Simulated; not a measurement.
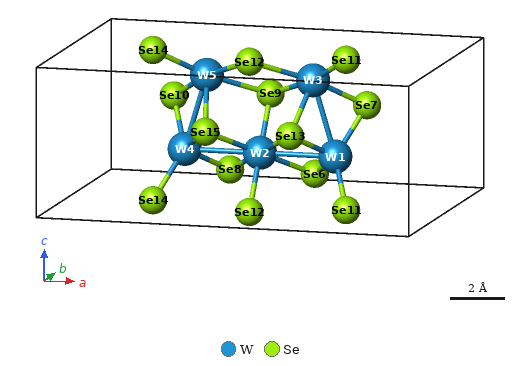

Fig. 1: The structure as given in the input (ball-and-stick view of the cell of the calculation, with the vacuum cut short, seen slightly off an axis; atoms are numbered from 1 in the order of the input). An atom can appear more than once, as a periodic image. Near neighbours in the periodic cell (some may lie outside the picture): W has 4 Se at 2.40 to 2.42 Å and 3 W at 2.95 to 3.01 Å; W has 6 Se at 2.49 to 2.70 Å and 2 W at 2.95 to 3.01 Å; Se has 3 W at 2.40 to 2.70 Å; Se has 2 W at 2.42 to 2.51 Å.

## WSe2 (charge −1): single-point calculation

- system: WSe2 (15 atoms in the cell, total charge −1)
- method: DFT, PBE, plane waves, PAW, no spin polarisation

Figures and captions count atoms from 1; the log counts them from 0 in places.

### What the program printed
```
Engine: dft, x86_64-unknown-linux-gnu
Pseudopotentials: kind: paw
Pseudopotential: W, paw, valence charge 14, recommended cutoff 420 eV (normal), W.paw
Pseudopotential: Se, paw, valence charge 16, recommended cutoff 420 eV (normal), Se.paw
Functional definition: PBE
  parameter kappa = 0.804
  parameter beta = 0.06672455060314922
  exchange = pbe_x(kappa = kappa, mu = beta*pi^2/3)
  correlation = pbe_c(beta = beta)
Crystal: 15 atoms, lattice volume = 1140.073 Å³
Basis set: ecut = 420 eV, 22313 PW (Γ), exchange–correlation on 216×180×80 points (8 copies of the dense FFT grid, shifted against one another)
Bands: 139, of which v1, the nominal top of the filled ones, is band 116 counted from 1 (115 counted from 0)
Symmetry: 4 space group operations
Space group: P2/m (ITA 10), of the structure as read, at distance tolerance 1.0e-4 Å
k-points: 6 of 10
Non-local potential: W, projectors of the file, l = 0: 3, l = 1: 2, l = 2: 2, l = 3: 1
Non-local potential: Se, projectors of the file, l = 0: 2, l = 1: 2, l = 2: 3, l = 3: 1
PAW form: soft (Blöchl's): semilocal exchange-correlation on the pseudo side does not see the compensation charge
PAW one-centre angular grid: W, 590 points (default); XC on 64 Gauss nodes
PAW one-centre angular grid: Se, 590 points (default); XC on 64 Gauss nodes
Initial density: superposition of atomic densities (neutral atoms scaled as one to the charged cell's electrons: chi_scale 0, normalization atom), corrected by the library's trained network
Initial wavefunctions: pseudopotential atomic-orbital guess
Functional: x = pbe(κ = 0.804, μ = 0.2195149727645171), c = pbe(β = 0.06672455060314922)
SCF iter   1: F=—  HF=-106619.137097 eV  |F-HF|=—  |Δ(HF+E_count)|=         —  Δρ=1.53e-2  dr2=1.72e1  ethr=1.77e-3  ⟨swp⟩=6.8  Hψ=2882  notcnv=0  defer=25
preconditioner: auto → LDOS  [insulator: Δε(μ)=0.146 eV  Ē_g=7.611 eV  σ=0.050 eV  W_gap=0.59  n_scr=172 (ndim 8)  ℏωp=10.5 eV  f_vac=0.665  D(μ)=6.18/eV (n_scr^D=16)  ε∞_Penn≈2.9  β→1.0]
SCF iter   2: F=—  HF=-106619.627112 eV  |F-HF|=—  |Δ(HF+E_count)|=   4.90e-1  Δρ=2.95e-2  dr2=3.76e1  ethr=1.77e-3  ⟨swp⟩=4.0  Hψ=1634  notcnv=0  defer=99
SCF iter   3: F=—  HF=-106616.996886 eV  |F-HF|=—  |Δ(HF+E_count)|=    2.63e0  Δρ=6.18e-3  dr2=1.39e0  ethr=1.77e-3  ⟨swp⟩=3.2  Hψ=1068  notcnv=0  defer=99
SCF iter   4: F=—  HF=-106616.876560 eV  |F-HF|=—  |Δ(HF+E_count)|=   1.20e-1  Δρ=2.18e-3  dr2=4.98e-2  ethr=6.00e-4  ⟨swp⟩=2.2  Hψ=1147  notcnv=0  defer=70
automatic band count: iteration 4 solves 134 bands in place of 139: the levels show a gap, and the empty bands left out lie too high to hold charge; the band table lists the bands solved (type scf.n_extra_bands for more)
SCF iter   5: F=—  HF=-106616.866645 eV  |F-HF|=—  |Δ(HF+E_count)|=   9.91e-3  Δρ=8.26e-4  dr2=4.35e-3  ethr=2.15e-5  ⟨swp⟩=2.0  Hψ=1468  notcnv=0  defer=70
SCF iter   6: F=—  HF=-106616.867801 eV  |F-HF|=—  |Δ(HF+E_count)|=   1.16e-3  Δρ=2.17e-4  dr2=1.53e-3  ethr=1.88e-6  ⟨swp⟩=2.0  Hψ=1428  notcnv=0  defer=70
SCF iter   7: F=—  HF=-106616.867680 eV  |F-HF|=—  |Δ(HF+E_count)|=   1.21e-4  Δρ=7.96e-5  dr2=1.08e-4  ethr=6.61e-7  ⟨swp⟩=2.0  Hψ=948  notcnv=0  defer=70
SCF iter   8: F=—  HF=-106616.867691 eV  |F-HF|=—  |Δ(HF+E_count)|=   1.10e-5  Δρ=3.09e-5  dr2=2.50e-5  ethr=4.69e-8  ⟨swp⟩=2.0  Hψ=1428  notcnv=0  defer=70
SCF iter   9: F=—  HF=-106616.867849 eV  |F-HF|=—  |Δ(HF+E_count)|=   1.58e-4  Δρ=1.28e-5  dr2=3.86e-6  ethr=1.08e-8  ⟨swp⟩=2.0  Hψ=989  notcnv=0  defer=70
SCF iter  10: F=—  HF=-106616.867850 eV  |F-HF|=—  |Δ(HF+E_count)|=   3.67e-7  Δρ=5.76e-6  dr2=3.12e-7  ethr=1.67e-9  ⟨swp⟩=2.0  Hψ=965  notcnv=0  defer=70
SCF iter  11: F=-106616.867850 eV  HF=-106616.867850 eV  |F-HF|=3.43e-8  |Δ(HF+E_count)|=   3.31e-8  Δρ=1.44e-6  dr2=5.69e-8  ethr=4.33e-11  ⟨swp⟩=14.8  Hψ=3898  notcnv=0
SCF 1 converged in 11 iterations: F = -106616.867850 eV  dr2 = 5.69e-8
  greatest PAW one-centre occupation: 1.000 electrons in one spin orbital (limit 2), on the Se atom at site 14 (counted from 0), in its partial waves of l = 2
```

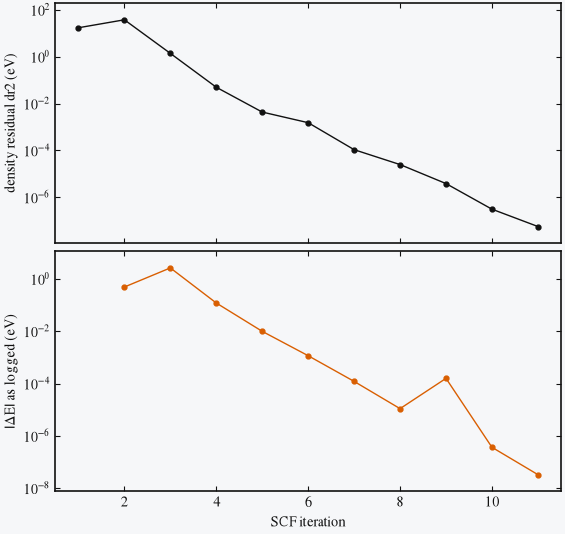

Fig. 2: Convergence of the self-consistent field: density residual dr2 and size of the energy change against the SCF iteration. The residual comes down, with one marked jump up, by a factor of about 2, at step 2.

```
SCF converged after 11 iterations
Free energy (F): -106616.867850 eV
Harris-Foulkes:  -106616.867850 eV  (|F-HF|=3.43e-8)
Internal energy: -106616.859891 eV  (E = F + TS)
E sigma→0 (E₀):  -106616.863870 eV
Entropy (-TS):   -0.007959 eV (-0.531 meV/atom)
Fermi energy:    1.144582 eV
--- Per-component energies (eV) ---
  E_band       = -6979.490877
  E_kinetic    = 3439.963663
  E_local      = -119475.706615  (includes V_loc(G=0)·N_el)
  E_nonlocal   = -5946.219256
  E_hartree    = 57809.407026
  E_xc         = -2377.664249
  E_vxc        = -2176.322851  (∫ρ·V_xc dr)
  E_paw        = -61928.587580  (= ΣΔE_a)
  E_vpaw       = 1559.975718  (= ΣTr[D̂ρ^β])
  E_aug_tail   = -0.006204  (compensation charges beyond the density's cutoff)
  E_ewald      = 21861.953324
  E_smearing   = -0.007959  (= −TS)
  E_closure    = 0.000000  (closes the sum)
  E_deformation_potential = -5.044555  (in the stress; not in F)
  Σ components = -106616.867850   (vs F -106616.867850, Δ=0.00e0)
--- Forces (eV/Å), atoms counted from 1 ---
  atom   1  W      0.06376073    -0.00000000    -0.00000000
  atom   2  W      0.00000000     0.00000000     0.00000000
  atom   3  W     -0.08278521    -0.00000000     0.00000000
  atom   4  W     -0.06376073     0.00000000     0.00000000
  atom   5  W      0.08278521     0.00000000     0.00000000
  atom   6  Se    -0.05096948    -0.00264501     0.00079276
  atom   7  Se     0.16986439     0.19261381     0.08090889
  atom   8  Se     0.05096948    -0.00264501     0.00079276
  atom   9  Se     0.00000000    -0.12125628     0.02802438
  atom  10  Se    -0.16986439     0.19261381     0.08090889
  atom  11  Se     0.16986439    -0.19261381    -0.08090889
  atom  12  Se     0.00000000     0.12125628    -0.02802438
  atom  13  Se    -0.05096948     0.00264501    -0.00079276
  atom  14  Se    -0.16986439    -0.19261381    -0.08090889
  atom  15  Se     0.05096948     0.00264501    -0.00079276
  max |Σ_I F_I| component: 7.11e-17 eV/Å
--- Stress (GPa, compression-positive) ---
        0.205750      -0.000000      -0.000000
       -0.000000      -0.028321       0.079508
       -0.000000       0.079509       0.110845
  P = ⅓ Tr σ = 0.0961 GPa (0.961 kbar)
--- Band table (eV; the first three rows and the last of 6) ---
  k-point 0: bands = ["-73.8295", "-73.4348", "-73.4347", "-73.3645", "-73.3643", "-47.2892", "-47.2888", "-47.2882", "-47.2878", "-47.2850", "-47.2842", "-47.2838", "-47.2837", "-47.2799", "-47.2796", "-47.2795", "-47.2793", "-47.2640", "-47.2635", "-47.2630", "-47.2626", "-47.2577", "-47.2577", "-47.2568", "-47.2568", "-46.8631", "-46.8628", "-46.8614", "-46.8610", "-46.8178", "-46.8178", "-46.8077", "-46.8072", "-46.7994", "-46.7987", "-46.7241", "-46.7241", "-46.7229", "-46.7229", "-46.7136", "-46.7136", "-46.7136", "-46.7136", "-46.7088", "-46.7088", "-46.7087", "-46.7087", "-46.6880", "-46.6880", "-46.6870", "-46.6870", "-46.6794", "-46.6794", "-46.6792", "-46.6792", "-38.2009", "-38.1306", "-37.9556", "-37.8992", "-37.8920", "-37.7459", "-37.7377", "-37.7077", "-37.6935", "-37.6930", "-37.6428", "-37.5756", "-37.5752", "-37.4776", "-37.4775", "-13.7848", "-12.9680", "-12.8604", "-12.5012", "-12.2061", "-12.1858", "-12.0859", "-11.8457", "-11.7616", "-11.6914", "-5.4464", "-5.1681", "-4.6458", "-4.5474", "-4.2819", "-4.2405", "-4.1489", "-3.7650", "-3.5247", "-3.4535", "-3.2189", "-3.1260", "-3.0522", "-2.9395", "-2.9217", "-2.7173", "-2.6839", "-2.4274", "-2.4240", "-2.2951", "-2.2156", "-2.1295", "-2.1183", "-2.0531", "-1.5413", "-1.1074", "-1.0413", "-1.0254", "-0.9700", "-0.6707", "0.0470", "0.1025", "0.1530", "0.6527", "0.6989", "1.1495", "1.2071", "1.3384", "1.5264", "1.8474", "1.9948", "2.1162", "2.3882", "2.5928", "2.8226", "3.0012", "3.0936", "3.1500", "3.3955", "3.5847", "3.6845", "4.0012", "4.1248", "4.1750"]
  k-point 1: bands = ["-73.8295", "-73.4347", "-73.4346", "-73.3646", "-73.3645", "-47.2892", "-47.2888", "-47.2882", "-47.2878", "-47.2850", "-47.2842", "-47.2839", "-47.2837", "-47.2799", "-47.2796", "-47.2795", "-47.2793", "-47.2640", "-47.2635", "-47.2630", "-47.2626", "-47.2577", "-47.2576", "-47.2568", "-47.2567", "-46.8631", "-46.8628", "-46.8614", "-46.8610", "-46.8178", "-46.8178", "-46.8078", "-46.8071", "-46.7994", "-46.7987", "-46.7241", "-46.7241", "-46.7229", "-46.7229", "-46.7136", "-46.7136", "-46.7136", "-46.7136", "-46.7088", "-46.7088", "-46.7087", "-46.7087", "-46.6880", "-46.6880", "-46.6870", "-46.6870", "-46.6794", "-46.6794", "-46.6792", "-46.6792", "-38.2007", "-38.1311", "-37.9550", "-37.8925", "-37.8872", "-37.7454", "-37.7385", "-37.7090", "-37.6932", "-37.6922", "-37.6432", "-37.5760", "-37.5756", "-37.4829", "-37.4829", "-13.7518", "-12.9491", "-12.8580", "-12.5036", "-12.2162", "-12.1799", "-12.0851", "-11.8575", "-11.7791", "-11.7362", "-5.3605", "-5.1227", "-4.7494", "-4.6965", "-4.2939", "-4.1457", "-4.0438", "-3.7904", "-3.4947", "-3.3684", "-3.3545", "-3.1878", "-2.9994", "-2.9511", "-2.8447", "-2.8161", "-2.6530", "-2.4046", "-2.3483", "-2.2730", "-2.1756", "-2.1710", "-2.1234", "-2.0218", "-1.5990", "-1.1084", "-1.0951", "-1.0537", "-0.8011", "-0.6165", "-0.2446", "0.0416", "0.1835", "0.6422", "0.8115", "0.8960", "1.3528", "1.3567", "1.5604", "1.8754", "1.9778", "2.0757", "2.3523", "2.6336", "2.8411", "3.0373", "3.1787", "3.2684", "3.4079", "3.6204", "3.7368", "3.9691", "4.0853", "4.1552"]
  k-point 2: bands = ["-73.8295", "-73.4344", "-73.4343", "-73.3649", "-73.3648", "-47.2892", "-47.2888", "-47.2882", "-47.2879", "-47.2850", "-47.2842", "-47.2839", "-47.2836", "-47.2799", "-47.2796", "-47.2795", "-47.2793", "-47.2640", "-47.2635", "-47.2630", "-47.2626", "-47.2578", "-47.2576", "-47.2569", "-47.2567", "-46.8631", "-46.8628", "-46.8615", "-46.8609", "-46.8178", "-46.8178", "-46.8080", "-46.8069", "-46.7994", "-46.7987", "-46.7240", "-46.7240", "-46.7230", "-46.7230", "-46.7136", "-46.7136", "-46.7136", "-46.7136", "-46.7088", "-46.7088", "-46.7087", "-46.7087", "-46.6881", "-46.6881", "-46.6869", "-46.6869", "-46.6794", "-46.6794", "-46.6792", "-46.6792", "-38.2003", "-38.1322", "-37.9538", "-37.8736", "-37.8730", "-37.7462", "-37.7410", "-37.7107", "-37.6926", "-37.6905", "-37.6443", "-37.5771", "-37.5767", "-37.4978", "-37.4975", "-13.6554", "-12.8958", "-12.8558", "-12.5114", "-12.2486", "-12.1599", "-12.0823", "-11.9349", "-11.8280", "-11.8092", "-5.1649", "-5.0302", "-4.9503", "-4.7943", "-4.3073", "-4.0104", "-4.0006", "-3.6949", "-3.6793", "-3.4939", "-3.2102", "-3.1981", "-3.1051", "-2.9182", "-2.8679", "-2.7333", "-2.5216", "-2.4068", "-2.3756", "-2.2483", "-2.1181", "-2.1131", "-2.0037", "-1.9599", "-1.7430", "-1.1869", "-1.1163", "-0.9850", "-0.7499", "-0.5967", "-0.5149", "-0.1859", "0.1282", "0.6429", "0.6955", "0.9904", "1.4124", "1.4299", "1.6157", "1.9249", "1.9434", "1.9867", "2.3966", "2.6097", "2.9040", "3.0979", "3.3602", "3.4675", "3.5446", "3.6903", "3.8230", "3.9343", "4.0149", "4.0163"]
  k-point 5: bands = ["-73.8295", "-73.4336", "-73.4335", "-73.3657", "-73.3656", "-47.2891", "-47.2887", "-47.2883", "-47.2879", "-47.2847", "-47.2844", "-47.2841", "-47.2835", "-47.2799", "-47.2797", "-47.2795", "-47.2793", "-47.2640", "-47.2635", "-47.2630", "-47.2626", "-47.2578", "-47.2576", "-47.2569", "-47.2566", "-46.8631", "-46.8628", "-46.8615", "-46.8609", "-46.8178", "-46.8178", "-46.8084", "-46.8065", "-46.7992", "-46.7989", "-46.7239", "-46.7239", "-46.7231", "-46.7231", "-46.7136", "-46.7136", "-46.7136", "-46.7136", "-46.7089", "-46.7089", "-46.7086", "-46.7086", "-46.6884", "-46.6884", "-46.6866", "-46.6866", "-46.6793", "-46.6793", "-46.6793", "-46.6793", "-38.1995", "-38.1345", "-37.9519", "-37.8053", "-37.8025", "-37.7829", "-37.7629", "-37.6968", "-37.6933", "-37.6929", "-37.6474", "-37.5774", "-37.5767", "-37.5451", "-37.5428", "-13.1442", "-13.0746", "-12.6918", "-12.5740", "-12.3560", "-12.2977", "-12.0774", "-12.0417", "-12.0118", "-11.8670", "-5.2886", "-5.2851", "-4.4509", "-4.3598", "-4.2585", "-3.9511", "-3.8632", "-3.8193", "-3.7901", "-3.5686", "-3.4648", "-3.1350", "-3.0736", "-2.8675", "-2.8371", "-2.7954", "-2.6561", "-2.4458", "-2.4158", "-2.2150", "-1.9485", "-1.9453", "-1.7241", "-1.7214", "-1.5489", "-1.4404", "-1.1868", "-1.1582", "-0.9939", "-0.9537", "-0.6978", "-0.6542", "0.3536", "0.4879", "0.9070", "1.4722", "1.5805", "1.5845", "1.6284", "1.6586", "2.0492", "2.0789", "2.2967", "2.7699", "2.9489", "3.2340", "3.4372", "3.6162", "3.6767", "3.6835", "3.8200", "3.9321", "4.1133", "4.2951"]
```

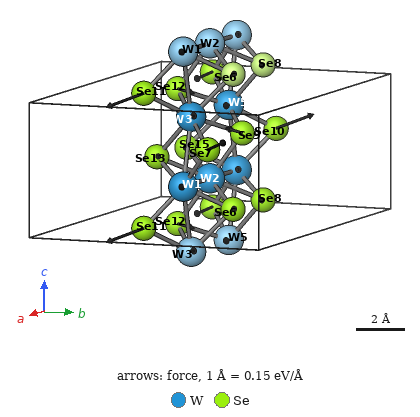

Fig. 3: Forces on the atoms as black arrows (ball-and-stick view of the cell of the calculation, with the vacuum cut short, seen slightly off an axis; neighbours outside the cell are drawn fainter; atoms are numbered from 1 in the order of the input). The largest act on Se7, Se10, Se11, Se14 (0.27 eV/Å); Se9, Se12 (0.12 eV/Å); W3, W5 (0.08 eV/Å). The geometry is not a stationary point of this energy.

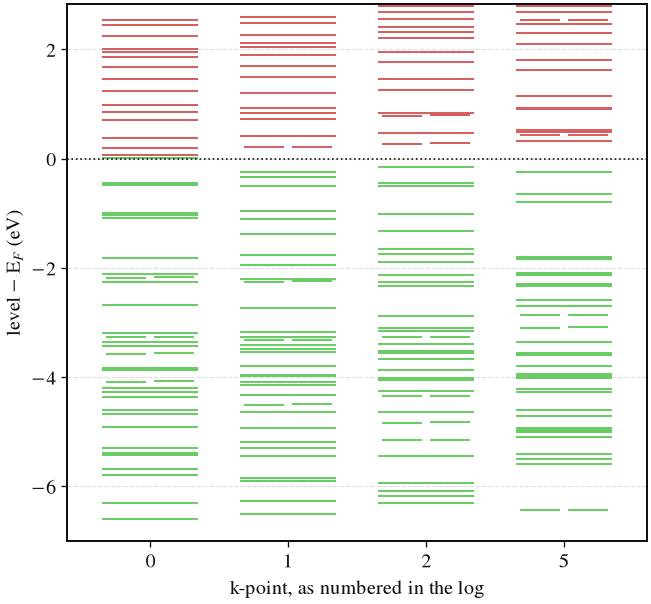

Fig. 4: Kohn–Sham levels near the Fermi level (dotted) at the few k-points that the log prints; levels within 0.02 eV of each other stand side by side. The system is metallic on the full mesh.

The run was set up as follows.

### Input
```yaml
crystal:
  lattice:
    - [15.6, 0.0, 0.0]
    - [0.0, 12.7, 0.0]
    - [0.0, 0.0, 5.754457106]
  atoms:
    - { symbol: W, position: [0.6889001036, 0.5, 0.3333333333] }
    - { symbol: W, position: [0.5, 0.5, 0.3333333333] }
    - { symbol: W, position: [0.6332511624, 0.5, 0.8333333333] }
    - { symbol: W, position: [0.3110998964, 0.5, 0.3333333333] }
    - { symbol: W, position: [0.3667488376, 0.5, 0.8333333333] }
    - { symbol: Se, position: [0.6061286399, 0.6372720824, 0.153917121] }
    - { symbol: Se, position: [0.7421394302, 0.615101823, 0.636920096] }
    - { symbol: Se, position: [0.3938713601, 0.6372720824, 0.153917121] }
    - { symbol: Se, position: [0.5, 0.6165052272, 0.6818295107] }
    - { symbol: Se, position: [0.2578605698, 0.615101823, 0.636920096] }
    - { symbol: Se, position: [0.7421394302, 0.384898177, 0.0297465706] }
    - { symbol: Se, position: [0.5, 0.3834947728, -0.0151628441] }
    - { symbol: Se, position: [0.6061286399, 0.3627279176, 0.5127495457] }
    - { symbol: Se, position: [0.2578605698, 0.384898177, 0.0297465706] }
    - { symbol: Se, position: [0.3938713601, 0.3627279176, 0.5127495457] }
basis:
  ecutwfc: 420
kpoints:
  mp_grid: { grid: [1, 1, 10] }
hamiltonian:
  xc: pbe
scf:
  occupations: { method: gaussian, width: 0.05 }
output:
  forces: true
  eigenvalues: true
  stress: true
total_charge: -1
```

Run as:
```bash
dft run input.yaml --threads 4 --pin off --max-ram 11264MiB --backend cpu --events-out ev --progress --plain --runs-dir out
```

### Key numbers

| quantity | value |
| --- | --- |
| outcome | converged |
| electrons treated | 231 |
| free energy | −106616.8678 eV |
| Fermi energy | 1.145 eV |
| gap on the k-point mesh | none (metallic) |
| largest force (length of the vector) | 0.269 eV/Å |
| hardware | 4 threads of Intel Xeon @ 2.50GHz (Skylake/Cascade Lake), 189 GiB of memory available, shared host |
| wall time | 56 s (CPU time 3.5 min) |
| peak memory | 3.4 GiB |

### Remarks

Settings chosen away from the usual ones: total_charge set to -1. The cell is charged and computed with a neutralising background, so its energy and pressure depend on the cell and aren't those of a real crystal. Spin–orbit coupling is left out, which matters for W.
